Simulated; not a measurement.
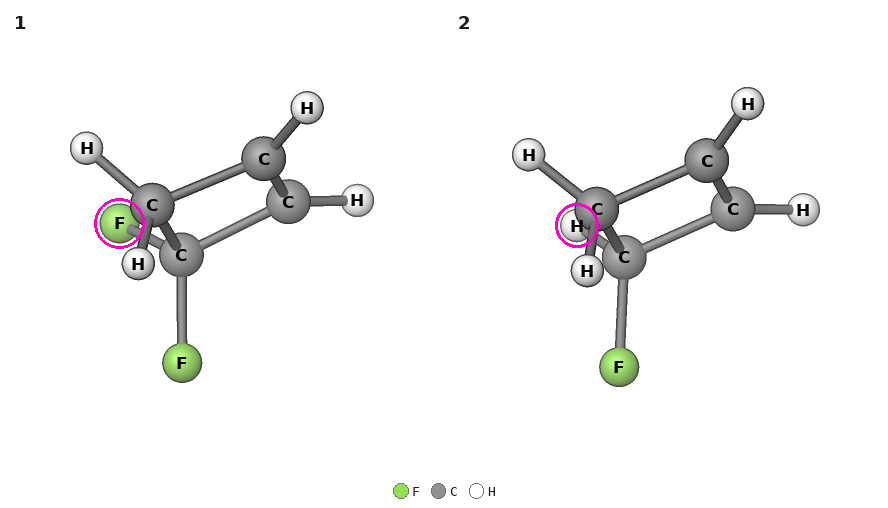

2 molecules with one skeleton, seen from the same side and at one scale; the atom that differs is circled. Charge 0, singlet. Computed geometries: PBE0-D4/def2-TZVP optimisations, one conformation each. Properties computed with an electronic-structure code.

One atom differs, called X below: F in panel 1, H in panel 2. Their formulas are C4H4F2 (`FC1(F)C=CC1`), C4H5F (`F[C@@H]1C=CC1`).

> In which is the length of X–C larger (PBE0-D4/def2-TZVP)?

In panel 1 (X = F).

> In which is the HOMO energy (Kohn–Sham orbital) higher (B3LYP-D4/def2-TZVPP)?

In panel 2 (X = H).

Give the values. With PBE0-D4/def2-TZVP: length of X–C (Å), angle X–C–F (°), harmonic zero-point energy (kJ/mol). With B3LYP-D4/def2-TZVPP: dipole moment (D), HOMO energy (Kohn–Sham orbital) (eV), HOMO–LUMO gap (eV).

```tsv
quantity	1 (F)	2 (H)	2 − 1
length of X–C (Å)	1.355	1.094	−0.261
angle X–C–F (°)	106.1	107.2	+1.1
dipole moment (D)	2.54	1.94	−0.60
HOMO energy (Kohn–Sham orbital) (eV)	−7.96	−7.54	+0.42
HOMO–LUMO gap (eV)	7.19	7.12	−0.07
harmonic zero-point energy (kJ/mol)	187.7	208.6	+20.9
```

Wall-clock times with 10 atoms in the input: B3LYP-D4/def2-TZVPP single point (2 runs), 3.9 to 6 s each; PBE0-D4/def2-TZVP relaxation (2 runs), 20 to 47 s each; PBE0-D4/def2-TZVP vibrational analysis (2 runs), 2.3 to 3.6 min each. They ran on 2 to 4 threads (processor not recorded). This isn't a like-for-like benchmark. The program was a development build.
